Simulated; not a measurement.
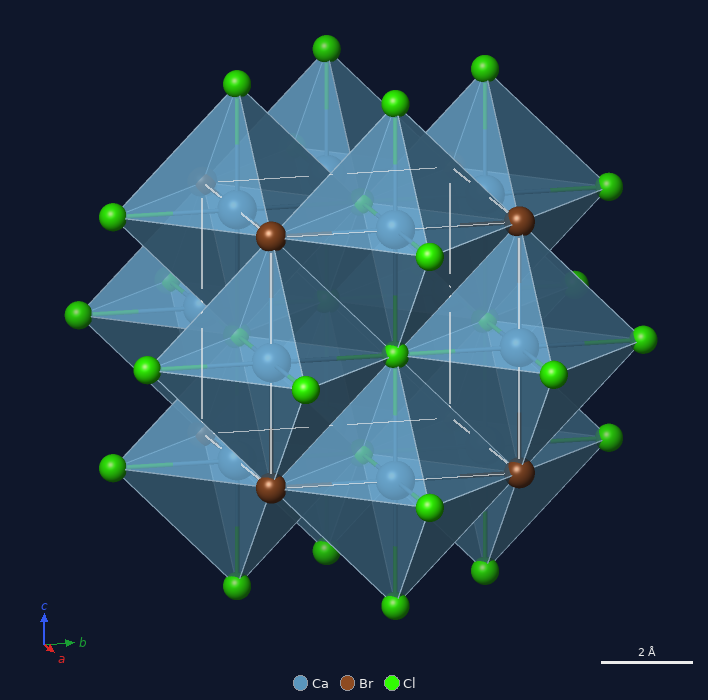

Drawn in the polyhedral manner and seen slightly off an axis. The box is the conventional unit cell; atoms on or close to its faces, edges and corners are drawn wherever they repeat. Some neighbours outside the box are added. Cell: a = 5.71 Å, b = 5.71 Å, c = 5.71 Å, α = 90.00°, β = 90.00°, γ = 90.00°.

Origin of the cell: a structure type filled with these elements by a generator (whether the compound takes this form wasn't checked). Earlier steps of the study may have refined or changed the cell and positions. It was the input of a calculation with the program.

**Summary of the structure:**

The formula is Ca₃BrCl₃. The lattice is primitive cubic and the space group Pm-3m (No. 221). In the cell are 3 Ca, 1 Br, 3 Cl, which makes 1 formula unit. About every Ca there are four Cl and two Br in an octahedral arrangement (about 2.9 Å to Cl, 2.9 Å to Br). Around each Br lie six Ca in an octahedral arrangement at about 2.9 Å. Cl is coordinated by four Ca in a square planar arrangement at about 2.9 Å. The bonds build a three-dimensional framework.

The numbers come from DFT PBE, scalar-relativistic, plane waves, PAW, using wavefunction cutoff 420 eV, Brillouin-zone sampling on an 8×8×8 mesh, Gaussian smearing of 0.1 eV, no spin polarisation.

**What does the calculation say: metal or gapped?**

A metal: bands cross the Fermi level.

**How charged are the atoms, by the Bader scheme?**

Ca +1.31 e; Br -1.20 e; Cl -0.91 e.

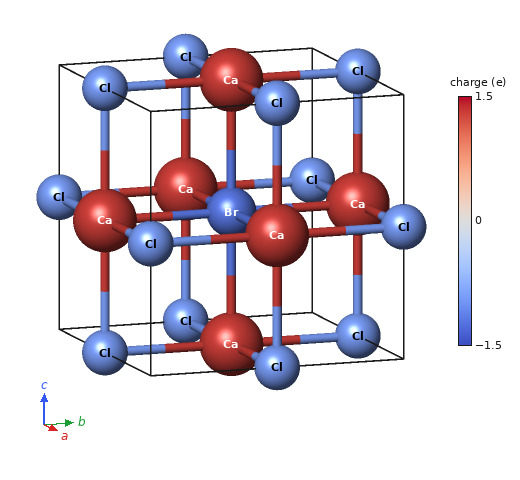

The atoms coloured by those charges. The run's cell of 7 atoms is drawn, so axes and origin can differ from the first picture.

**Does the calculation find this structure at rest?**

Yes. All forces vanish to within 0.01 eV/Å. The pressure is 0.0 GPa, close to zero.

Run time: the PBE single point behind this (7 atoms in its input) took 97 s on one thread of Arm Neoverse V1, with a peak memory of 0.66 GiB. Launch command: `dft run input.yaml --threads 1 --pin off --max-ram 2048MiB --backend cpu --events-out ev --progress --plain --runs-dir out`. The host was shared with other jobs. The program was a development build.
